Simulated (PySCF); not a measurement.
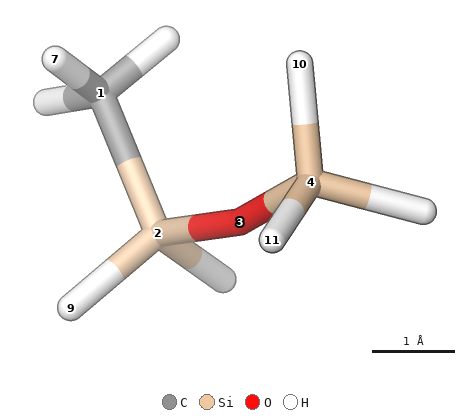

**Figure 1.** The structure as given in the input (stick view, seen at an oblique angle; atoms are numbered from 1 in the order of the input). Bond lengths as drawn: C–H 1.07 to 1.08 Å, C–Si 1.93 Å, H–Si 1.47 to 1.48 Å and O–Si 1.57 to 1.63 Å.

**CH8OSi2: geometry relaxation**

The run: geometry relaxation of CH8OSi2, SMILES C[SiH2]O[SiH3]. Method and program: PBE0-D3(BJ)/def2-SVP geometry optimisation, gas phase (PySCF 2.14.0).

## The input
```
{"job": {"xc": "PBE0", "basis": "def2-SVP", "d3": "d3bj", "grid": 1, "shake": 0.01, "kind": "geom"}, "charge": 0, "multiplicity": 1}
C      1.907510    -0.541330     0.331110
Si     0.689460     0.729830    -0.456230
O     -0.841580     0.420640     0.020890
Si    -2.151160    -0.145270     0.680670
H      1.636840    -1.540880     0.027500
H      2.906630    -0.321260     0.014990
H      1.866450    -0.470370     1.412770
H      0.691380     0.619400    -1.918300
H      0.972520     2.106210     0.011760
H     -1.846250    -1.297760     1.535360
H     -2.756150     0.945760     1.478910
H     -3.035960    -0.533240    -0.427810
```

The first line tells a small driver script what to run in PySCF; the rest is the geometry in Å.

Command:
```bash
OMP_NUM_THREADS=1 python <driver script> task.json out
```

## Output
```
step   0  E = -696.54842615  max force = 0.038123
step   1  E = -696.55683388  max force = 0.011633
step   2  E = -696.55737710  max force = 0.005882
step   3  E = -696.55743428  max force = 0.001593
step   4  E = -696.55744360  max force = 0.000298
optimisation converged
```

## Trajectory as extended XYZ (Å, eV, eV/Å), 5 frames, from step=0 to step=4
```
12
Properties=species:S:1:pos:R:3:forces:R:3 step=0 energy=-18954.04811
C     1.9075   -0.5413    0.3311   -1.4203   1.2401  -0.4373
Si    0.6895    0.7298   -0.4562    0.8836  -0.6586   0.7202
O    -0.8416    0.4206    0.0209    1.9598   0.7667  -0.9147
Si   -2.1512   -0.1453    0.6807   -1.9604  -0.3909   0.7698
H     1.6368   -1.5409    0.0275   -0.1254  -0.7133  -0.2047
H     2.9066   -0.3213    0.0150    1.0559   0.1309  -0.3423
H     1.8664   -0.4704    1.4128   -0.0425   0.0039   0.5562
H     0.6914    0.6194   -1.9183    0.2009   0.0685  -0.5228
H     0.9725    2.1062    0.0118    0.2755   0.2254  -0.0784
H    -1.8462   -1.2978    1.5354   -0.0076  -0.4668   0.3646
H    -2.7561    0.9458    1.4789   -0.2995   0.0433   0.2398
H    -3.0360   -0.5332   -0.4278   -0.5198  -0.2492  -0.1505
12
Properties=species:S:1:pos:R:3:forces:R:3 step=1 energy=-18954.27689
C     1.9277   -0.5020    0.2516   -0.0475   0.0692  -0.0570
Si    0.7139    0.7481   -0.4484    0.3323  -0.0903  -0.1260
O    -0.8254    0.4183    0.0488   -0.5982  -0.1635   0.2439
Si   -2.2160   -0.1738    0.7477    0.3870   0.1152  -0.1729
H     1.6730   -1.5255   -0.0716    0.0254   0.0684   0.0305
H     2.9556   -0.2775   -0.0889   -0.1425  -0.0149   0.0211
H     1.9215   -0.4734    1.3525    0.0094  -0.0314   0.0005
H     0.7749    0.7153   -1.9462   -0.0965  -0.0330   0.0718
H     1.1113    2.1271   -0.0239   -0.1050  -0.0267   0.0734
H    -1.9006   -1.3516    1.6154    0.0391   0.0329  -0.0253
H    -2.8686    0.8741    1.5904    0.0815   0.0218  -0.0412
H    -3.1945   -0.6122   -0.2961    0.1150   0.0523  -0.0188
12
Properties=species:S:1:pos:R:3:forces:R:3 step=2 energy=-18954.29167
C     1.9153   -0.5018    0.2536   -0.0040   0.0186   0.0097
Si    0.7130    0.7432   -0.4506    0.1028   0.0125  -0.0492
O    -0.8251    0.4152    0.0487   -0.3025  -0.0787   0.1112
Si   -2.2007   -0.1752    0.7484    0.2421   0.0865  -0.1114
H     1.6633   -1.5235   -0.0701    0.0054   0.0017  -0.0018
H     2.9390   -0.2761   -0.0857   -0.0008  -0.0107   0.0002
H     1.9083   -0.4774    1.3546    0.0015  -0.0047  -0.0073
H     0.7503    0.7088   -1.9449   -0.0178  -0.0202   0.0068
H     1.0817    2.1234   -0.0104   -0.0148  -0.0024   0.0286
H    -1.8747   -1.3503    1.6125   -0.0059  -0.0039   0.0098
H    -2.8361    0.8848    1.5846   -0.0021   0.0038   0.0104
H    -3.1615   -0.6041   -0.3095   -0.0039  -0.0025  -0.0070
12
Properties=species:S:1:pos:R:3:forces:R:3 step=3 energy=-18954.29323
C     1.9142   -0.5013    0.2528   -0.0024   0.0054   0.0047
Si    0.7123    0.7428   -0.4521    0.0309   0.0181  -0.0082
O    -0.8279    0.4156    0.0476   -0.0819  -0.0153   0.0176
Si   -2.1954   -0.1742    0.7480    0.0737   0.0293  -0.0334
H     1.6632   -1.5228   -0.0717   -0.0007  -0.0063  -0.0044
H     2.9381   -0.2769   -0.0855    0.0096  -0.0019  -0.0030
H     1.9067   -0.4785    1.3536   -0.0010   0.0007   0.0001
H     0.7433    0.7054   -1.9458   -0.0009  -0.0087  -0.0002
H     1.0737    2.1226   -0.0047    0.0016  -0.0046   0.0061
H    -1.8691   -1.3491    1.6130   -0.0080  -0.0045   0.0070
H    -2.8292    0.8863    1.5858   -0.0091  -0.0053   0.0094
H    -3.1570   -0.6029   -0.3098   -0.0117  -0.0068   0.0042
12
Properties=species:S:1:pos:R:3:forces:R:3 step=4 energy=-18954.29348
C     1.9131   -0.5010    0.2517    0.0005  -0.0016   0.0011
Si    0.7124    0.7441   -0.4536    0.0066   0.0041   0.0048
O    -0.8293    0.4177    0.0457   -0.0086   0.0107  -0.0153
Si   -2.1926   -0.1736    0.7483    0.0038  -0.0017   0.0045
H     1.6614   -1.5222   -0.0734   -0.0008  -0.0015  -0.0017
H     2.9378   -0.2781   -0.0859    0.0029   0.0002  -0.0011
H     1.9047   -0.4786    1.3525   -0.0003   0.0004  -0.0001
H     0.7429    0.7048   -1.9471    0.0006  -0.0021  -0.0006
H     1.0738    2.1230   -0.0039    0.0021  -0.0016   0.0001
H    -1.8652   -1.3484    1.6135   -0.0017  -0.0016   0.0020
H    -2.8282    0.8839    1.5891   -0.0022  -0.0027   0.0036
H    -3.1581   -0.6046   -0.3055   -0.0030  -0.0026   0.0027
```

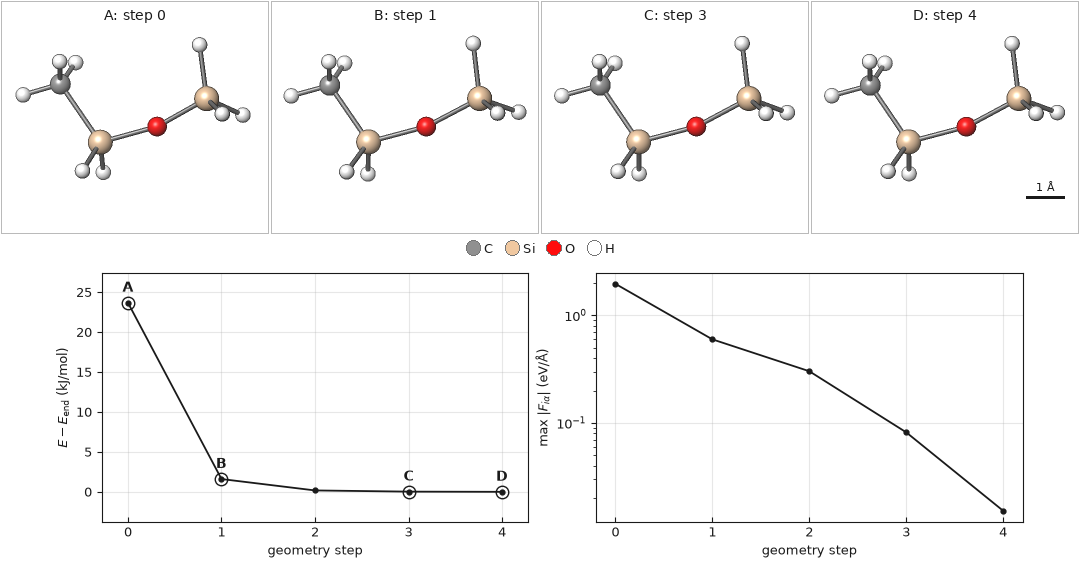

**Figure 2.** Frames of the relaxation (ball-and-stick view, seen at a tilt) above the curves, on which the letters mark them (steps are counted from 0).

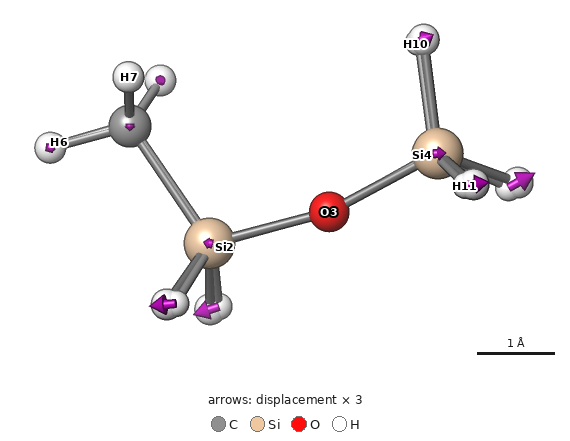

**Figure 3.** Start (faint) and end (solid) with the displacements as pink arrows, magnified 3 times (ball-and-stick view, seen at a tilt). The two geometries are laid on each other by the best rigid fit. Over 4 geometry steps the energy falls by 23.7 kJ/mol. The largest force component goes from 2 to 0.015 eV/Å. H12 moves most after the best rigid fit: 0.14 Å. Largest moves by element: H 0.14 Å, Si 0.06 Å, C 0.03 Å, O 0.02 Å. Among the contacts that change: O3–Si4 1.572 → 1.644 Å, C1–Si2 1.929 → 1.868 Å, C1–H6 1.071 → 1.102 Å, Si4–H10 1.467 → 1.495 Å. Among the angles that change: H8–Si2–H9 112.6° → 108.7°, O3–Si4–H12 106.3° → 109.8°, O3–Si2–H9 105.2° → 108.5°. (Atoms are counted from 1 in the order of the input.)

## Summary

| quantity | value |
| --- | --- |
| outcome | converged |
| total energy | −696.557444 hartree |
| dipole moment | 0.96 D |
| point group | C1 |
| hardware | 1 CPU thread, shared host |
| wall time | 17 s |
| peak memory | 0.43 GiB |

Hardware: one thread of Arm Neoverse V1. The machine was shared with other jobs.
